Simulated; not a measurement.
# How bonds meet in 64SiO₂–36HfO₂ (mol %) glass

A 64SiO₂–36HfO₂ (mol %) glass at 4.51 g/cm³. The cell comes from a melt at 5000 K, run with the pair potential of Pedone and co-workers (2006) and cooled to 300 K at 50 K/ps; then Hf took the place of Zr. After that cell and atoms were relaxed with PBE, which took the density from 4.31 to 4.51 g/cm³.

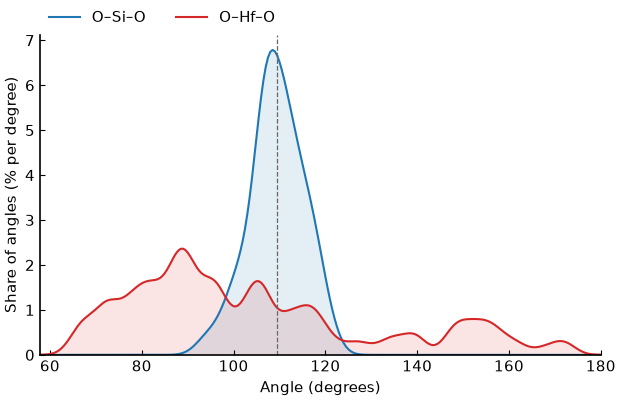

The O–Si–O angles average 109.4° with a standard deviation of 5.7°; every Si atom has four neighbours, and a regular tetrahedron has 109.5° (dashed). The O–Hf–O angles average 104.4° with a standard deviation of 27.1°; 6 of the 10 Hf atoms have five neighbours and 4 six, counted to 2.7 Å. The curves are smoothed by 2.5°.

Unless a measurement is named, the values are calculated.

Run time: 65 s on 4 threads of AMD EPYC 9B45 (Zen 5), shared host (cell relaxation, PBE, Hf5Si9O28, 84 atoms, k-mesh 1×1×1, cutoff 420 eV).
